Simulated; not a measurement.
# As on the Ga site in GaN: how the atoms around it move

As on the Ga site in GaN, a crystal with space group F4̄3m: charge state +1, in a supercell of 54 atoms whose total spin moment was set to 1 μB. The atoms were relaxed with r²SCAN.

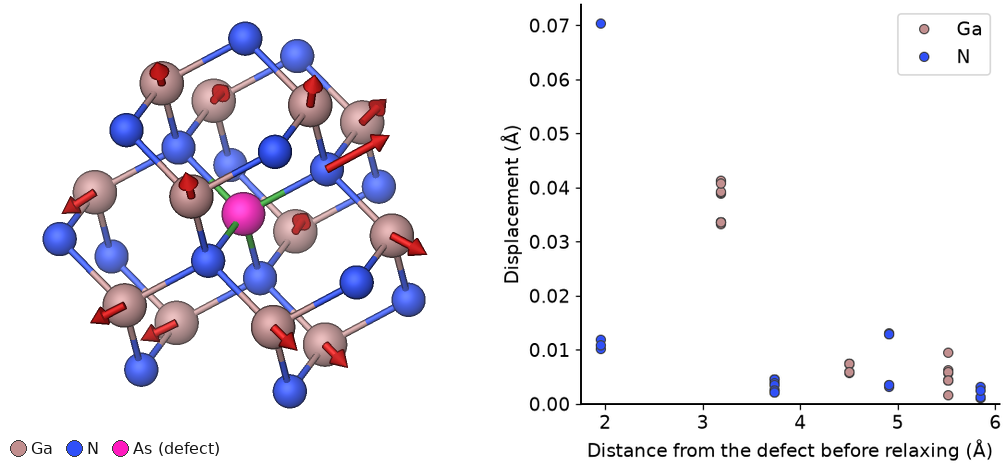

Left: the surroundings of the defect before relaxing, with arrows 21 times as long as the displacements. Right: how far each other atom moves.

The nearest neighbours of the As atom are four N. Their distance from it grows from 1.95 to 1.97 Å on average. The largest displacement of another atom is 0.07 Å; beyond 4.8 Å, half the shortest distance between a defect and its periodic image, no atom moves by more than 0.02 Å.

Cost of the run (relaxation of atoms, r2SCAN, spin-polarised, Ga26AsN27, 54 atoms, charge +1, k-mesh 2×2×2, cutoff 500 eV): 8 min of wall time on 8 threads of Arm Neoverse V2, shared host.
